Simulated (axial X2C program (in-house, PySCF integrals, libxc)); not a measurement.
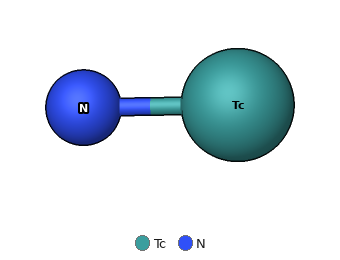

**Figure 1.** The molecule at the reference distance of 1.635 Å.

# TcN: relativistic diatomic calculation

System: TcN, single determinant with Ω = 3. The distance is the PBE0 minimum at charge 0.
Method: expectation values, HF and Kohn-Sham, two-component X2C with atomic mean-field Coulomb and Gaunt terms, Tc dyall-cv3z, N dyall-av3z (cores contracted) (axial X2C program (in-house, PySCF integrals, libxc)).

The input:
```
{"zs": [43, 7], "q": 0, "bas": ["dyall-cv3z", "dyall-av3z"], "r0": 1.8, "levels": ["PBE0", "HF", "PBE", "TPSSh", "B3LYP"], "nst": 3}
```

The line is the task of a batch: nuclear charges, charge, bases, the levels to run, a first guess of the distance and further settings. This report covers the levels named above. The log is that of the reference distance, started from orbitals converged before.

Hardware: 1 thread of Arm Neoverse V2, 24 GiB of memory available, shared host.

The run was one of a batch that the task file lists, launched with:
```bash
python <driver script> task.json out
```

The program's output:
```
two-component X2C + atomic mean field  PBE0
basis functions 207  fitting functions 961  grid points 5074
iter        total energy     max residual
   1      -4338.043042680     1.16e-05
   2      -4338.043042654     3.89e-05
   3      -4338.043042685     3.67e-06
   4      -4338.043042686     1.80e-06
converged
one-electron -6172.00400770  Coulomb 1874.68686968  exact exchange -33.43898451  xc functional -102.64085490  nuclear repulsion 97.42039174  atomic mean-field constant -2.06645699
```

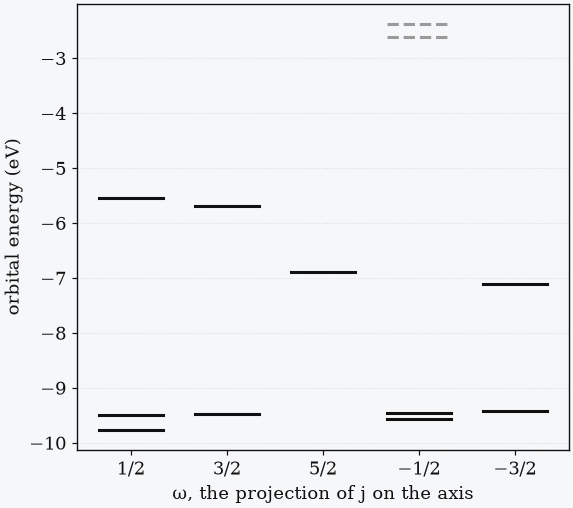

**Figure 2.** Orbital energies (PBE0) near the frontier at 1.64 Å, filled (solid) and empty (dashed). The highest filled spinor (1/2; 54 % Tc s, 21 % N p) lies at −5.55 eV, the lowest empty one (−1/2; 57 % Tc s, 15 % N p) at −2.62 eV.

Outcome:

| quantity | value |
| --- | --- |
| outcome | HF not converged |
| wall time | 8.6 s |
| peak memory | 0.36 GiB |

What went wrong:

The SCF did not converge for HF; the log shown is that of a level that did.
